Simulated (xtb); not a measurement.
# A workflow on C3H2FNS (SMILES N#C[C@@H]1S[C@@H]1F)

Wanted: a structure relaxation (singlet C3H2FNS, GFN2-xTB), then a geometry optimisation (singlet C2HF, GFN2-xTB), then a structure relaxation (singlet C5H3F2NS, GFN2-xTB) of C3H2FNS and its partners. 

The results are computed with xtb 6.7.1 later snapshot.

### Step 1. Starting point

The species is C3H2FNS (8 atoms), meant as a singlet with charge 0. As SMILES, `N#C[C@@H]1S[C@@H]1F`. The coordinates come from a GFN2-xTB relaxation. The run starts from this shape.

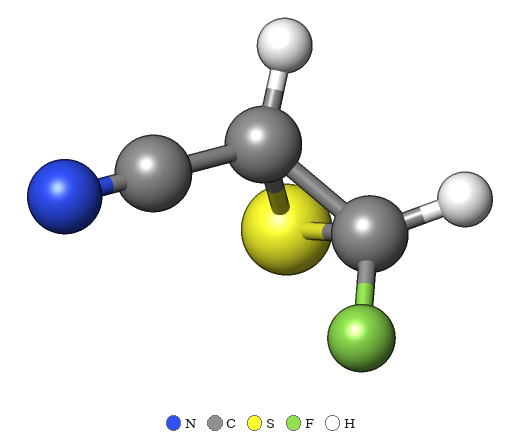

Viewed from a chosen angle; nitrogen blue, carbon grey, sulfur yellow, fluorine green, hydrogen white.

### Step 2. A structure relaxation at GFN2-xTB (run 1)

The input, xtb.inp:

```
$chrg 0
$spin 0
$end
```

The input, input.xyz:

```xyz
8
C3H2FNS
N      0.24702     0.38493     2.56067
C      0.34209     0.37788     1.42169
C      0.45803     0.37813     0.00255
S     -0.89443     1.18405    -0.92703
C     -0.39809    -0.53424    -0.81188
F     -1.21827    -1.38809    -0.17531
H      1.45820     0.59587    -0.36255
H      0.00546    -0.99852    -1.70814
```

On the command line:

```sh
xtb input.xyz --gfn 2 -I xtb.inp -o tight > out.txt 2> xtb.err
```

The log of the run:

```text
* xtb version 6.7.1
[...]
          :  # basis functions                  32          :
[...]
          :  # electrons                        32          :
[...]
          :  Hamiltonian                  GFN2-xTB          :
[...]
          :  net charge                          0          :
          :  unpaired electrons                  0          :
[...]
   *** convergence criteria satisfied after 12 iterations ***
[...]
   *** GEOMETRY OPTIMIZATION CONVERGED AFTER 4 ITERATIONS ***
[...]
   *** convergence criteria satisfied after 3 iterations ***
[...]
         ::                     SUMMARY                     ::
         :::::::::::::::::::::::::::::::::::::::::::::::::::::
         :: total energy             -18.265460027420 Eh    ::
         :: gradient norm              0.000743457006 Eh/a0 ::
         :: HOMO-LUMO gap              3.128730874431 eV    ::
         ::.................................................::
         :: SCC energy               -18.472873105204 Eh    ::
         :: -> isotropic ES            0.021695264302 Eh    ::
         :: -> anisotropic ES          0.003222941043 Eh    ::
         :: -> anisotropic XC          0.018054393116 Eh    ::
         :: -> dispersion             -0.005263383530 Eh    ::
         :: repulsion energy           0.207413077784 Eh    ::
         :: add. restraining           0.000000000000 Eh    ::
         :: total charge              -0.000000000000 e     ::
         :::::::::::::::::::::::::::::::::::::::::::::::::::::
[...]
        16        2.0000           -0.4091677             -11.1340 (HOMO)
        17                         -0.2941890              -8.0053 (LUMO)
[...]
     #   Z          covCN         q      C6AA      α(0)
     1   7          0.911    -0.183    24.978     7.228
     2   6          1.923     0.124    28.043     8.552
     3   6          3.851     0.022    20.170     6.388
     4  16          1.978    -0.112   145.723    20.317
     5   6          3.660     0.194    17.771     6.049
     6   9          0.792    -0.199    11.226     3.958
     7   1          0.925     0.084     1.934     2.175
     8   1          0.925     0.069     2.094     2.263
[...]
molecular dipole:
                 x           y           z       tot (Debye)
 q only:        0.748       0.012      -0.872
   full:        0.935      -0.150      -1.364       4.221
molecular quadrupole (traceless):
[...]
          | TOTAL ENERGY              -18.265460027420 Eh   |
          | GRADIENT NORM               0.000743457006 Eh/α |
          | HOMO-LUMO GAP               3.128730874431 eV   |
           -------------------------------------------------
[...]
```

Standard error:

```text
normal termination of xtb
```

It also wrote xtbopt.xyz:

```text
8
 energy: -18.265460027420 gnorm: 0.000743457006 xtb: 6.7.1
N            0.24777475130817        0.38417927416929        2.56089298471745
C            0.34154325541531        0.37720099547125        1.42178087989146
C            0.45747953227793        0.37890220268525        0.00260844617652
S           -0.89401383269978        1.18437960695075       -0.92791452143804
C           -0.39754122065532       -0.53469105705224       -0.81197671739451
F           -1.21860969554460       -1.38729300645797       -0.17483855337091
H            1.45761652270632        0.59659229037578       -0.36274885843811
H            0.00576068719198       -0.99926030614212       -1.70780366014385
```

Wall time 0.034 s (1 thread of Arm Neoverse V2, shared host).

Steps, from the record of the run:

```tsv
step	energy from the first frame kept (eV)
0	0.0000
1	0.0000
2	0.0000
3	0.0000
```

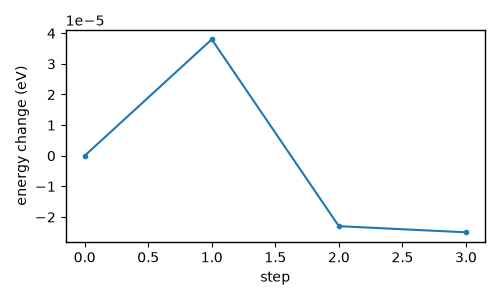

Energy along the run.

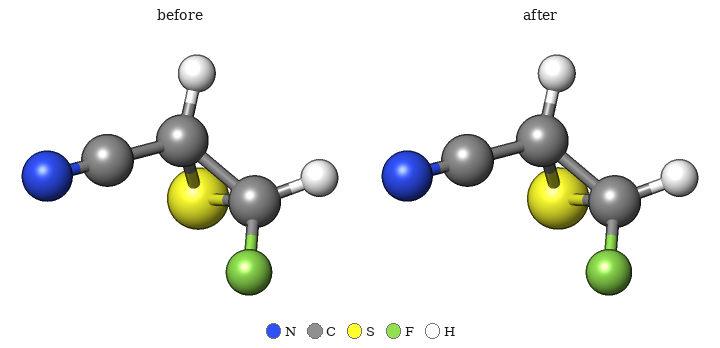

Before and after, at one scale.

After the run. Bond lengths: N1–C2 1.143 Å, C2–C3 1.424 Å, C3–S4 1.828 Å, C3–C5 1.493 Å, S4–C5 1.793 Å, C5–F6 1.344 Å, C3–H7 1.087 Å, C5–H8 1.087 Å. Some angles: N1–C2–C3 179.6°, C2–C3–S4 116.6°, C2–C3–C5 119.8°, S4–C3–C5 64.4°, C3–S4–C5 48.7°, C3–C5–S4 66.9°, C3–C5–F6 118.6°, S4–C5–F6 118.0°, C2–C3–H7 114.2°, S4–C3–H7 114.9°.

### Step 3. C2HF: a geometry optimisation at GFN2-xTB (run 2)

The input, input.inp:

```
$chrg 0
$spin 0
$end
```

The input, mol.xyz:

```xyz
4

C     -0.37134     0.45056    -0.29827
C      0.30151    -0.37098     0.24436
F      1.01417    -1.27369     0.81384
H     -0.94434     1.19411    -0.75993
```

On the command line:

```sh
xtb mol.xyz -o tight --input input.inp | tee out.txt
```

The log of the run:

```text
* xtb version 6.7.1
[...]
          :  # basis functions                  13          :
[...]
          :  # electrons                        16          :
[...]
          :  Hamiltonian                  GFN2-xTB          :
[...]
          :  net charge                          0          :
          :  unpaired electrons                  0          :
[...]
   *** convergence criteria satisfied after 10 iterations ***
[...]
   *** GEOMETRY OPTIMIZATION CONVERGED AFTER 1 ITERATIONS ***
[...]
   *** convergence criteria satisfied after 3 iterations ***
[...]
         ::                     SUMMARY                     ::
         :::::::::::::::::::::::::::::::::::::::::::::::::::::
         :: total energy              -9.427779341288 Eh    ::
         :: gradient norm              0.000735250322 Eh/a0 ::
         :: HOMO-LUMO gap              7.269651353237 eV    ::
         ::.................................................::
         :: SCC energy                -9.585049048925 Eh    ::
         :: -> isotropic ES            0.006637500596 Eh    ::
         :: -> anisotropic ES          0.001428484106 Eh    ::
         :: -> anisotropic XC          0.003614537068 Eh    ::
         :: -> dispersion             -0.000955963341 Eh    ::
         :: repulsion energy           0.157269707637 Eh    ::
         :: add. restraining           0.000000000000 Eh    ::
         :: total charge               0.000000000000 e     ::
         :::::::::::::::::::::::::::::::::::::::::::::::::::::
[...]
         8        2.0000           -0.4362677             -11.8714 (HOMO)
         9                         -0.1691129              -4.6018 (LUMO)
[...]
     #   Z          covCN         q      C6AA      α(0)
     1   6          1.909    -0.133    34.835     9.532
     2   6          1.766     0.157    27.451     8.471
     3   9          0.785    -0.140    10.632     3.852
     4   1          0.928     0.116     1.647     2.007
[...]
molecular dipole:
                 x           y           z       tot (Debye)
 q only:       -0.292       0.375      -0.234
   full:       -0.311       0.404      -0.249       1.443
molecular quadrupole (traceless):
[...]
          | TOTAL ENERGY               -9.427779341288 Eh   |
          | GRADIENT NORM               0.000735250322 Eh/α |
          | HOMO-LUMO GAP               7.269651353237 eV   |
           -------------------------------------------------
[...]
```

Standard error:

```text
normal termination of xtb
```

It took 0.017 s on 1 thread of Arm Neoverse V2, shared host.

### Step 4. C5H3F2NS: a structure relaxation at GFN2-xTB (run 3)

The input, start.xyz:

```xyz
12

N      0.24702     0.38493     2.56067
C      0.34209     0.37788     1.42169
C      0.45803     0.37813     0.00255
S     -0.89443     1.18405    -0.92703
C     -0.39809    -0.53424    -0.81188
F     -1.21827    -1.38809    -0.17531
H      1.45820     0.59587    -0.36255
H      0.00546    -0.99852    -1.70814
C     -3.62521     0.01901     1.51550
C     -4.07586    -0.41105     2.53239
F     -4.54849    -0.85493     3.63994
H     -3.24863     0.37604     0.60718
```

On the command line:

```sh
xtb start.xyz -o tight --gfn 2 -u 0 > xtb.out
```

The log of the run:

```text
* xtb version 6.7.1
[...]
          :  # basis functions                  45          :
[...]
          :  # electrons                        48          :
[...]
          :  Hamiltonian                  GFN2-xTB          :
[...]
          :  net charge                          0          :
          :  unpaired electrons                  0          :
[...]
   *** convergence criteria satisfied after 12 iterations ***
[...]
   *** GEOMETRY OPTIMIZATION CONVERGED AFTER 54 ITERATIONS ***
[...]
   *** convergence criteria satisfied after 3 iterations ***
[...]
         ::                     SUMMARY                     ::
         :::::::::::::::::::::::::::::::::::::::::::::::::::::
         :: total energy             -27.696617866069 Eh    ::
         :: gradient norm              0.000382400144 Eh/a0 ::
         :: HOMO-LUMO gap              3.120650327168 eV    ::
         ::.................................................::
         :: SCC energy               -28.061833393610 Eh    ::
         :: -> isotropic ES            0.028415428328 Eh    ::
         :: -> anisotropic ES          0.004042219122 Eh    ::
         :: -> anisotropic XC          0.021635311828 Eh    ::
         :: -> dispersion             -0.009720578341 Eh    ::
         :: repulsion energy           0.365215527541 Eh    ::
         :: add. restraining           0.000000000000 Eh    ::
         :: total charge               0.000000000000 e     ::
         :::::::::::::::::::::::::::::::::::::::::::::::::::::
[...]
        24        2.0000           -0.4100900             -11.1591 (HOMO)
        25                         -0.2954082              -8.0385 (LUMO)
[...]
     #   Z          covCN         q      C6AA      α(0)
     1   7          0.911    -0.181    24.934     7.222
     2   6          1.922     0.123    28.066     8.556
     3   6          3.851     0.022    20.171     6.388
     4  16          1.977    -0.115   145.857    20.327
     5   6          3.660     0.194    17.773     6.049
     6   9          0.792    -0.198    11.212     3.955
     7   1          0.925     0.085     1.925     2.170
     8   1          0.925     0.070     2.088     2.260
     9   6          1.909    -0.135    34.904     9.541
    10   6          1.766     0.159    27.393     8.462
    11   9          0.785    -0.137    10.606     3.847
    12   1          0.928     0.112     1.676     2.025
[...]
          | TOTAL ENERGY              -27.696617866069 Eh   |
          | GRADIENT NORM               0.000382400144 Eh/α |
          | HOMO-LUMO GAP               3.120650327168 eV   |
           -------------------------------------------------
[...]
```

Standard error:

```text
normal termination of xtb
```

Wall time 0.32 s (1 thread of Arm Neoverse V2, shared host).

The path in brief:

```tsv
step	energy from the first frame kept (eV)
0	0.0000
3	-0.0057
6	-0.0142
9	-0.0166
12	-0.0246
15	-0.0277
18	-0.0310
21	-0.0329
24	-0.0356
27	-0.0382
30	-0.0427
33	-0.0498
36	-0.0539
39	-0.0562
42	-0.0571
45	-0.0572
48	-0.0575
51	-0.0577
53	-0.0578
```

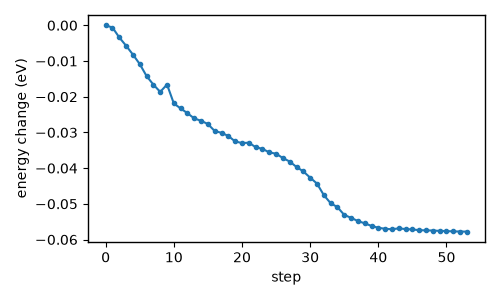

Energy along the run.

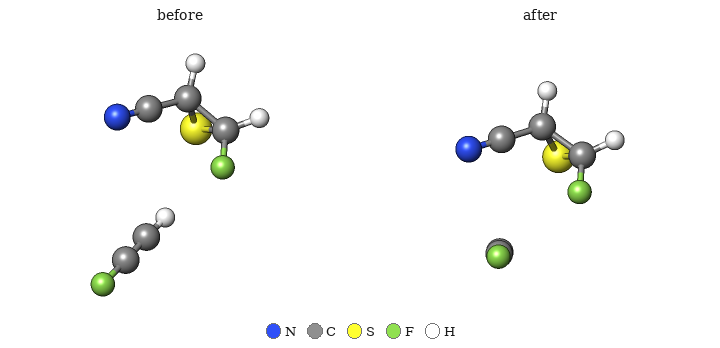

Before and after, at one scale.

After the run. Bond lengths: N1–C2 1.143 Å, C2–C3 1.424 Å, C3–S4 1.826 Å, C3–C5 1.493 Å, S4–C5 1.792 Å, C5–F6 1.343 Å, C9–C10 1.193 Å, C10–F11 1.282 Å, C3–H7 1.087 Å, C5–H8 1.087 Å, C9–H12 1.046 Å. Some angles: N1–C2–C3 179.2°, C2–C3–S4 116.8°, C2–C3–C5 120.2°, S4–C3–C5 64.5°, C3–S4–C5 48.7°, C3–C5–S4 66.8°, C3–C5–F6 118.8°, S4–C5–F6 118.1°, C9–C10–F11 178.7°, C2–C3–H7 114.0°.

### Step 5. Outcome

```
                                       quantity          value
       run 1, GFN2-xTB: total energy at the end   -18.26546 Eh
                 run 1, GFN2-xTB: dipole moment         4.22 D
                   run 1, GFN2-xTB: HOMO energy      -11.13 eV
                   run 1, GFN2-xTB: LUMO energy       -8.01 eV
                 run 1, GFN2-xTB: HOMO–LUMO gap        3.13 eV
             run 1, GFN2-xTB: dispersion energy  -13.82 kJ/mol
run 1, GFN2-xTB: mean polarisability (D4 model)     56.9 bohr³
                  C2HF: total energy at the end    -9.42778 Eh
                            C2HF: dipole moment         1.44 D
                              C2HF: HOMO energy      -11.87 eV
                              C2HF: LUMO energy       -4.60 eV
                            C2HF: HOMO–LUMO gap        7.27 eV
                        C2HF: dispersion energy   -2.51 kJ/mol
           C2HF: mean polarisability (D4 model)     23.9 bohr³
              C5H3F2NS: total energy at the end   -27.69662 Eh
                        C5H3F2NS: dipole moment         4.60 D
                          C5H3F2NS: HOMO energy      -11.16 eV
                          C5H3F2NS: LUMO energy       -8.04 eV
                        C5H3F2NS: HOMO–LUMO gap        3.12 eV
                    C5H3F2NS: dispersion energy  -25.52 kJ/mol
       C5H3F2NS: mean polarisability (D4 model)     80.8 bohr³
```

In words: The optimisation (run 1, GFN2-xTB) took 4 steps and changed the energy by -0.000 eV. The optimisation (C5H3F2NS) took 54 steps and changed the energy by -0.058 eV.
